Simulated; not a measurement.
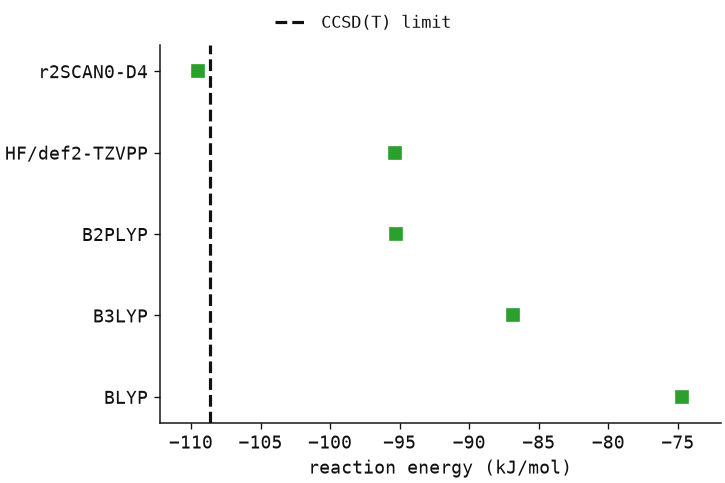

Electronic reaction energy of NH₃ (N) + InH₃O₃ ([OH][In]([OH])[OH]) → InNH₆O₃ ([NH3+][In-]([OH])([OH])[OH]) (SMILES in brackets) at several levels (functionals in def2-TZVPP unless a basis is named), isolated molecules at PBE0-D4 triple-zeta geometries, minima by their frequencies, no zero-point or thermal terms. The line is frozen-core CCSD(T) at the basis limit (MP2 extrapolated from triple and quadruple zeta, plus CCSD(T) less MP2 in a smaller set). B2PLYP holds a correlation term that converges slowly with the basis, so part of the distance to the limit is basis error. No dispersion term is added to B2PLYP, B3LYP and BLYP. Core potentials past Kr.

### Which level comes closest to the line (CCSD(T) limit), and which misses most?

Closest r2SCAN0-D4 (−109.5 kJ/mol), against −108.6 kJ/mol; farthest BLYP (−74.7 kJ/mol).

### What do zero-point energy and temperature add?

Zero-point change 8.4 kJ/mol; at 298.15 K and 1 bar the CCSD(T) limit plus thermal terms gives an enthalpy of reaction of −101.2 and a free energy of −65.9 kJ/mol (harmonic PBE0-D4 modes, ideal gas).

Known limits of this run: outer-core shells are correlated without core-valence functions, which makes the correlated values less sure; spin-orbit coupling is left out, and with In it can shift these values.
